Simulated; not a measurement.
**FGaH2S2: density, localisation and related maps**

Input

```
crystal:
  periodic: [false, false, false]
  atoms:
    - symbol: F
      position_ang: [0.897737, -1.744833, -2.358066]
    - symbol: Ga
      position_ang: [0.450245, -0.742637, -0.994801]
    - symbol: S
      position_ang: [1.515892, 1.149655, -0.761120]
    - symbol: S
      position_ang: [-1.127732, -1.520959, 0.305200]
    - symbol: H
      position_ang: [0.821977, 1.474414, 0.353166]
    - symbol: H
      position_ang: [-1.257332, -2.638823, -0.445174]
basis:
  gaussian:
    orbitals: def2-TZVPD
output: {forces: true, orbitals: {seedname: orbitals}}
hamiltonian:
  xc: pbe0
```

Run with:

```sh
dft run input.yaml --threads 2 --pin off --max-ram 5220MiB --events-out events.jsonl --progress --plain --runs-dir runs
```

Geometry: PBE0-D4/def2-SVP.

Theory: isolated molecule in a Gaussian basis; Kohn-Sham density functional theory, functional PBE0.

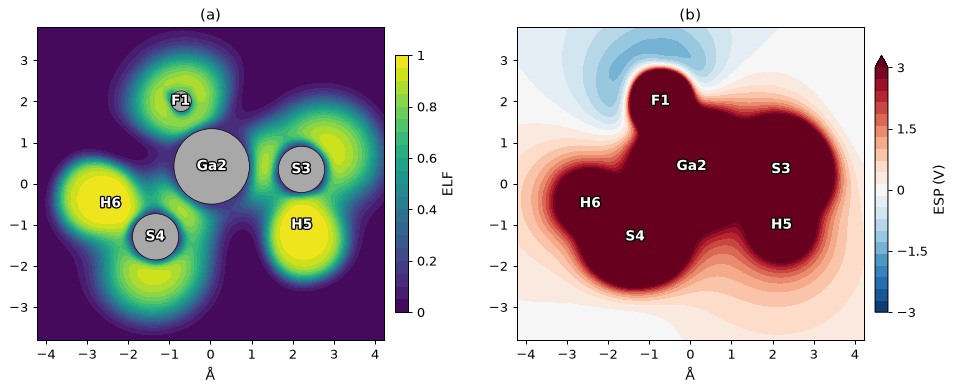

Figure 1. (a) electron localisation function; (b) electrostatic potential on the molecular plane. Grey discs cover the atomic cores in the ELF map.

Describe what can be read from this map.

Answer.
- The plane passes through F, Ga, S and H nuclei.
- Ga–F (1.75 Å): the ELF peaks at about 0.80 in the valence shell of F, 0.5 Å from its nucleus, and is about 0.15 at the midpoint.
- Ga–S (2.18 Å): the ELF peaks at about 0.85 in the valence shell of S, 0.9 Å from its nucleus, and is about 0.70 at the midpoint.
- S–H (1.35 Å): the ELF climbs to about 1 towards the hydrogen, as it does in any bond to H.
- The ELF also peaks beside S4, S3 and F1, away from the bonds: lone-pair regions.
- In this plane, outside the dense part of the molecule, the potential is most negative (−1.4 V) near F1.

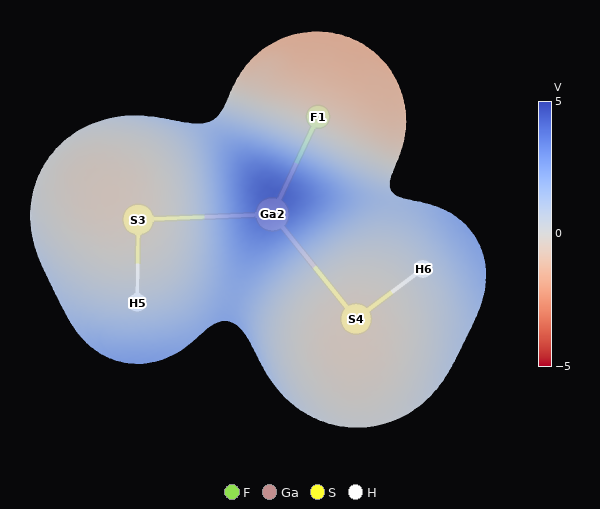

Figure 2. The molecular electrostatic potential painted on the density surface at 0.004 e/bohr³, seen across its widest extent; the colour scale runs from red (negative) to blue (positive).

Where is the surface potential most negative and most positive?

Answer. The most negative region (about −1.4 V) lies over F1, the most positive (about +4.1 V) over Ga2.

How polar is the molecule by this calculation?

Answer. Its dipole moment is 1.75 D.

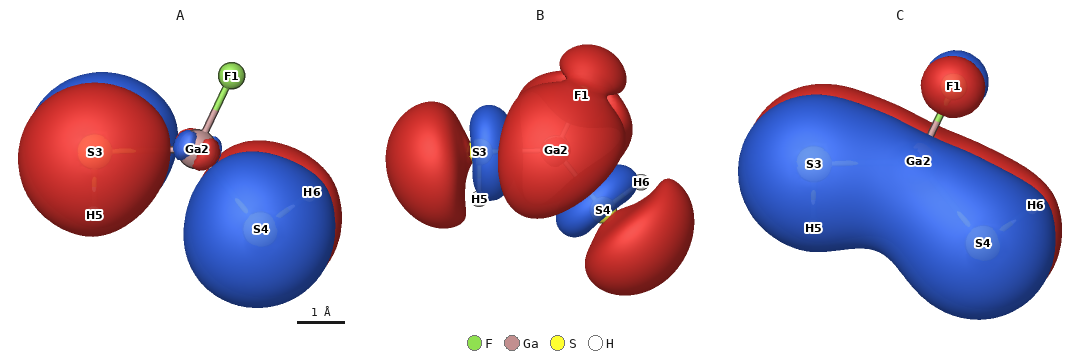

Figure 3. Three frontier orbitals at ±0.04 Å⁻³ᐟ² (red and blue are the two phases), in no order.

Which picture is the HOMO−1, the HOMO and the LUMO?

Answer. C is the HOMO−1 (−8.51 eV). Its weight (Hirshfeld) is mainly on S3 (about 40 %), S4 (about 40 %) and Ga2 (about 15 %); it changes sign across the molecular plane (π type); π-bonding across Ga2–S3 and Ga2–S4. A is the HOMO (−8.00 eV). Its weight (Hirshfeld) is mainly on S4 (about 45 %), S3 (about 45 %) and Ga2 (about 10 %); it changes sign across the molecular plane (π type). B is the LUMO (−1.45 eV). It lies mainly on Ga2 (about 45 %), S3 (about 20 %), S4 (about 20 %) and F1 (about 10 %); it is symmetric in the molecular plane (an in-plane orbital: σ, lone-pair or in-plane π type).

What is the HOMO–LUMO gap?

Answer. 6.55 eV between the orbital energies.

The run behind this (6 atoms in its input) took 6.6 s of wall time on 2 threads of Arm Neoverse V2. The host was shared, and the program was a development build.
